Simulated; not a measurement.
# BF3: molecular dynamics, part 2 of 2

Aim: follow the molecule's vibrations and see whether its bonds hold. The start is relaxed first. Runs: 250 steps of 2 fs under a Langevin thermostat at 1000 K; 250 steps of 1 fs under a Langevin thermostat at 1500 K. SMILES of the start: FB(F)F.

RKS PBE-D4/def2-SVP. Earlier steps stand in the parts before.

## 7. Positions and forces

Positions (Å) and forces (eV/Å):

```xyz
4
time_fs=62.0 T=2052 dE=0.0980
B     0.022   -0.068   -0.040    2.379    0.703    1.727
F     0.001   -0.028    1.303    0.170   -0.314   -0.639
F     1.193   -0.046   -0.685   -0.386   -0.296    0.290
F    -1.072    0.042   -0.679   -2.163   -0.092   -1.378
4
time_fs=124.0 T=976 dE=0.3019
B     0.130   -0.167   -0.047   -1.424    1.699   -2.538
F     0.024   -0.048    1.215    1.072   -0.448    2.977
F     1.226   -0.070   -0.780    0.246   -0.598    0.395
F    -1.058   -0.011   -0.644    0.105   -0.652   -0.835
4
time_fs=188.0 T=940 dE=0.2640
B     0.094   -0.147   -0.039    0.152    0.239   -4.789
F     0.057   -0.117    1.210    0.982    0.028    3.956
F     1.217   -0.090   -0.832   -1.474   -0.166    1.438
F    -1.110   -0.180   -0.620    0.340   -0.101   -0.605
4
time_fs=250.0 T=950 dE=0.1543
B     0.146   -0.142   -0.040   -0.330   -0.853   -1.037
F     0.121   -0.242    1.274    1.084    0.332    0.297
F     1.248   -0.091   -0.836   -1.240    0.177    1.319
F    -1.071   -0.269   -0.577    0.486    0.344   -0.579
4
time_fs=312.0 T=1534 dE=0.2393
B     0.187   -0.171   -0.016    0.088    0.242   -2.472
F     0.112   -0.362    1.275    0.795    0.035    0.482
F     1.377    0.030   -0.737   -2.616   -0.442    1.768
F    -1.021   -0.200   -0.657    1.734    0.165    0.222
4
time_fs=376.0 T=940 dE=0.2783
B     0.107   -0.264    0.052   -0.631    0.805   -1.615
F    -0.001   -0.375    1.397    0.757    0.098   -1.764
F     1.215    0.105   -0.701   -1.587   -0.838    2.123
F    -1.034   -0.399   -0.703    1.461   -0.064    1.256
4
time_fs=438.0 T=261 dE=0.2382
B     0.095   -0.342   -0.020   -0.037    0.496    0.677
F     0.031   -0.399    1.374    0.336    0.038   -3.014
F     1.186   -0.033   -0.743   -0.154   -0.284    1.390
F    -0.980   -0.500   -0.793   -0.144   -0.250    0.948
4
time_fs=500.0 T=1298 dE=0.3783
B     0.098   -0.368   -0.060    0.020    1.153   -6.126
F     0.136   -0.402    1.160   -0.758   -0.751    6.156
F     1.217    0.021   -0.652    0.593   -0.077   -0.755
F    -0.974   -0.518   -0.850    0.145   -0.325    0.725
```

Reading of run 1. Against a set 1000 K the second half averages 1014 K with a spread of 417 K. A friction of 1 per fs wipes out velocities within 1 fs: the temperature is held, but the motion is overdamped and says nothing of rates. The bonding pattern survives the run.

## 8. Run 2

250 steps of 1 fs under a Langevin thermostat at 1500 K, starting from the last frame of an earlier run, with new velocities.

The input, input.yaml:

```yaml
crystal:
  periodic: [false, false, false]
  atoms:
    - { symbol: B, position_ang: [0.098174, -0.36756, -0.060155] }
    - { symbol: F, position_ang: [0.135524, -0.401847, 1.160266] }
    - { symbol: F, position_ang: [1.216889, 0.021091, -0.651674] }
    - { symbol: F, position_ang: [-0.973661, -0.518382, -0.8502] }
basis:
  gaussian: { orbitals: def2-SVP }
hamiltonian:
  xc: pbe
  dispersion: d4
md:
  timestep: 1.0
  n_steps: 250
  ensemble: nvt_langevin
  temperature: 1500.0
  initial_velocities: maxwell_boltzmann
  seed: 225144
  friction: 0.005
```

The run is started by

```
$ dft run input.yaml --threads 1 --pin off --max-ram 2048MiB --backend cpu --events-out ev --progress --plain --runs-dir out
```

The program printed (excerpt; [...] marks lines left out):

```text
Warning: RAYON_NUM_THREADS=1 ignored (pool sized by the plan → 1); use --threads N
[...]
Functional definition: PBE
[...]
598 factors; their error is unknown
[...]
mean field -8815.80554338 eV, -323.9748781518 hartree, gradient 3.4e-5 eV, S^2 0.000000; 0 other end points of the search recorded, 0 dependent functions left out
[...]
reference -8815.80556735 eV, -323.9748790326 hartree; 16, 16 occupied and 40, 40 virtual orbitals, 598 factors
md step     0: t =     0.00 fs  T =  1125.0 K  F+E_penalty+E_count = -8815.84613537 eV  E_kin = 0.581670 eV  (21 SCF iters)
[...]
md step    30: t =    30.00 fs  T =  1176.9 K  F+E_penalty+E_count = -8816.00968457 eV  E_kin = 0.608480 eV  (23 SCF iters)
[...]
md step    60: t =    60.00 fs  T =  1026.4 K  F+E_penalty+E_count = -8815.95263455 eV  E_kin = 0.530669 eV  (23 SCF iters)
[...]
md step    90: t =    90.00 fs  T =   493.2 K  F+E_penalty+E_count = -8815.74881307 eV  E_kin = 0.255013 eV  (24 SCF iters)
[...]
md step   120: t =   120.00 fs  T =  1443.4 K  F+E_penalty+E_count = -8815.91433825 eV  E_kin = 0.746286 eV  (23 SCF iters)
md step   121: t =   121.00 fs  T =  1641.0 K  F+E_penalty+E_count = -8815.99592944 eV  E_kin = 0.848458 eV  (22 SCF iters)
md step   122: t =   122.00 fs  T =  1727.4 K  F+E_penalty+E_count = -8816.04498191 eV  E_kin = 0.893115 eV  (24 SCF iters)
```

## 9. More of the same log: dynamics from the last frame of an earlier run

The log, continued (excerpt; [...] marks lines left out):

```text
md step   123: t =   123.00 fs  T =  1547.1 K  F+E_penalty+E_count = -8816.05190635 eV  E_kin = 0.799906 eV  (23 SCF iters)
[...]
md step   155: t =   155.00 fs  T =  1009.7 K  F+E_penalty+E_count = -8816.08118285 eV  E_kin = 0.522057 eV  (22 SCF iters)
[...]
md step   187: t =   187.00 fs  T =  1031.4 K  F+E_penalty+E_count = -8816.05647679 eV  E_kin = 0.533276 eV  (21 SCF iters)
[...]
md step   219: t =   219.00 fs  T =  1045.5 K  F+E_penalty+E_count = -8815.78525136 eV  E_kin = 0.540563 eV  (23 SCF iters)
[...]
md step   249: t =   249.00 fs  T =  1252.5 K  F+E_penalty+E_count = -8815.93732887 eV  E_kin = 0.647580 eV  (23 SCF iters)
[...]
md step   250: t =   250.00 fs  T =  1173.6 K  F+E_penalty+E_count = -8815.91893043 eV  E_kin = 0.606778 eV  (22 SCF iters)
Total energy: -8815.91895450 eV, -323.9790459334 hartree
Atom 0 at    -0.319694    -0.449908    -0.855935 Å, force     0.931000     4.104669    -2.656561 eV/Å
Atom 1 at    -0.977301    -0.890370     0.135241 Å, force    -0.918031    -1.420749     1.927897 eV/Å
Atom 2 at     0.102152     0.898885    -0.778439 Å, force    -0.323778    -2.740883    -0.206211 eV/Å
Atom 3 at    -0.268091    -1.050425    -2.051277 Å, force     0.310808     0.056963     0.934875 eV/Å
Dipole moment:     0.014268    -0.154409     0.064412 e Å
```

It took 3.7 min on 1 thread of AMD EPYC 7R43 (Zen 3), shared host; peak memory 0.11 GiB.

## 10. Frames and traces

The trajectory, every 18 steps (energies from step 0):

```csv
time (fs),T (K),potential energy change (meV/atom)
0.0,1125,0.0
18.0,1095,-7.3
36.0,807,33.2
54.0,1334,-64.4
72.0,1126,-54.7
90.0,493,24.3
108.0,1100,-20.3
126.0,1215,-32.4
144.0,834,-26.3
162.0,913,-26.1
180.0,1268,-54.5
198.0,902,-42.2
216.0,841,30.6
234.0,1088,-39.5
250.0,1174,-18.2
```

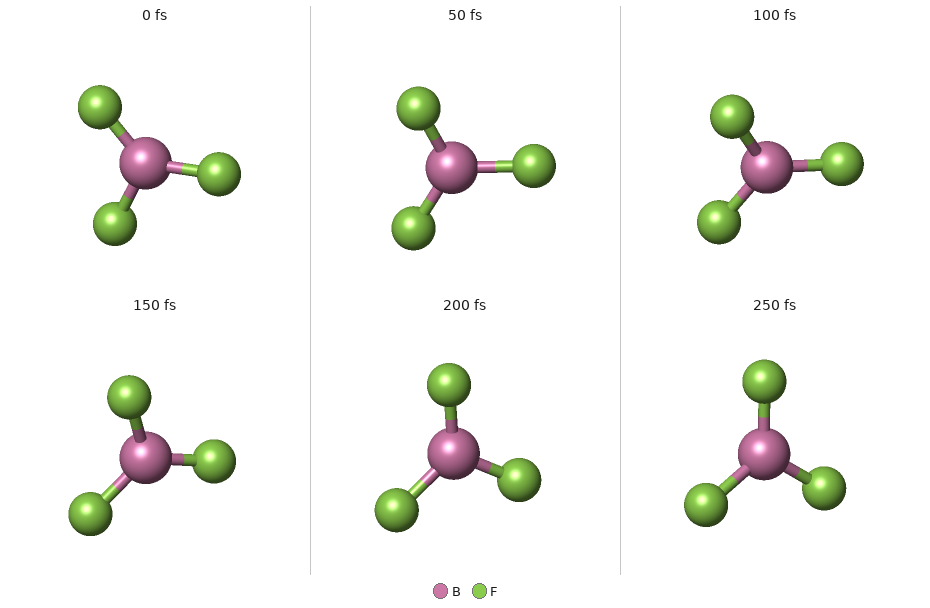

The system at six times, viewed from a chosen angle. Sticks join atoms within a bonding distance in each frame.

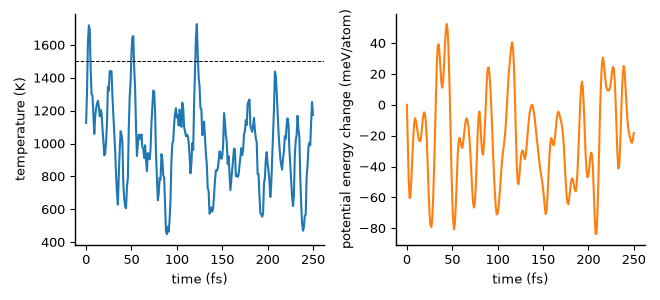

Traces against time; each panel has its own scale. The dashed line is the set temperature.

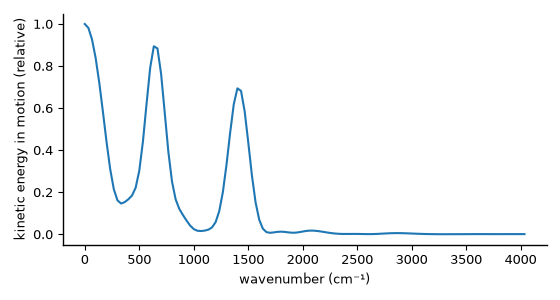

Power spectrum of the mass-weighted velocities; a run of 250 fs resolves no finer than about 270 cm⁻¹.

Maxima of the velocity power spectrum (cm⁻¹, relative height; resolution about 270 cm⁻¹): 630 (89), 1400 (69).

## 11. Positions and forces

Extended XYZ, with forces in eV/Å:

```xyz
4
time_fs=31.0 T=1059 dE=-0.0717
B     0.135   -0.408   -0.154   -0.341    2.358    3.763
F    -0.226   -0.260    1.193    1.219   -0.573   -2.061
F     1.198    0.196   -0.629    0.647   -0.325    0.093
F    -0.790   -0.826   -0.919   -1.525   -1.460   -1.795
4
time_fs=62.0 T=978 dE=-0.0995
B     0.021   -0.205   -0.294    2.347   -2.038   -0.213
F    -0.306   -0.139    0.984   -0.452    0.670   -0.183
F     1.279    0.219   -0.655   -2.033    0.036    0.126
F    -0.610   -1.102   -1.079    0.137    1.331    0.270
4
time_fs=94.0 T=891 dE=-0.0660
B     0.164   -0.404   -0.342   -2.314   -0.605   -2.651
F    -0.425    0.049    0.742   -0.325   -0.757    0.442
F     1.213    0.227   -0.763    1.597    0.231   -0.228
F    -0.457   -1.242   -1.289    1.042    1.131    2.437
4
time_fs=125.0 T=1346 dE=-0.1532
B     0.012   -0.408   -0.581    1.559    2.957    3.242
F    -0.748   -0.222    0.530    0.896    0.309   -1.006
F     1.159    0.291   -0.808   -1.364   -0.369    0.487
F    -0.292   -1.336   -1.358   -1.090   -2.897   -2.723
4
time_fs=156.0 T=876 dE=-0.1851
B    -0.082   -0.407   -0.716    3.651    0.380   -2.745
F    -0.715   -0.390    0.361   -2.289    0.240    3.256
F     0.977    0.426   -0.890   -0.979   -0.370    0.011
F    -0.277   -1.339   -1.623   -0.384   -0.250   -0.522
4
time_fs=188.0 T=1008 dE=-0.1737
B    -0.089   -0.515   -0.723   -2.419    0.446   -0.620
F    -0.901   -0.668    0.348    1.252   -0.149   -0.597
F     0.667    0.542   -0.881    0.849    0.282    0.678
F    -0.361   -1.193   -1.840    0.318   -0.579    0.539
4
time_fs=219.0 T=1045 dE=0.0609
B    -0.351   -0.326   -0.949    0.469   -2.360    3.294
F    -0.920   -0.824    0.258    0.494    1.074   -2.791
F     0.422    0.740   -0.736   -0.686   -0.270   -1.142
F    -0.300   -1.184   -1.988   -0.277    1.556    0.638
4
time_fs=250.0 T=1174 dE=-0.0728
B    -0.320   -0.450   -0.856    0.931    4.105   -2.657
F    -0.977   -0.890    0.135   -0.918   -1.421    1.928
F     0.102    0.899   -0.778   -0.324   -2.741   -0.206
F    -0.268   -1.050   -2.051    0.311    0.057    0.935
```

Reading of run 2. Against a set 1500 K the second half averages 923 K with a spread of 208 K. The bonds all hold.

## 12. Results

What follows sums up all 2 parts.

```
                               quantity                                    value
                relaxation of the start                  2 moves, 0.001 eV lower
                          run 1: length                        250 steps of 2 fs
run 1: temperature, first and last step                           750 and 1298 K
        run 1: temperature, second half          mean 1014 K, from 180 to 2303 K
   run 1: potential energy, second half  +62 meV/atom from this run's first step
          run 1: bonds formed or broken                                        0
                          run 2: length                        250 steps of 1 fs
run 2: temperature, first and last step                          1125 and 1174 K
        run 2: temperature, second half           mean 923 K, from 469 to 1438 K
   run 2: potential energy, second half  -23 meV/atom from this run's first step
          run 2: bonds formed or broken                                        0
```

Mean temperatures of the second halves: 1014 K, 923 K. No bond formed or broke in any run. A run of 250 fs with 4 atoms shows the motion but fixes no equilibrium value.
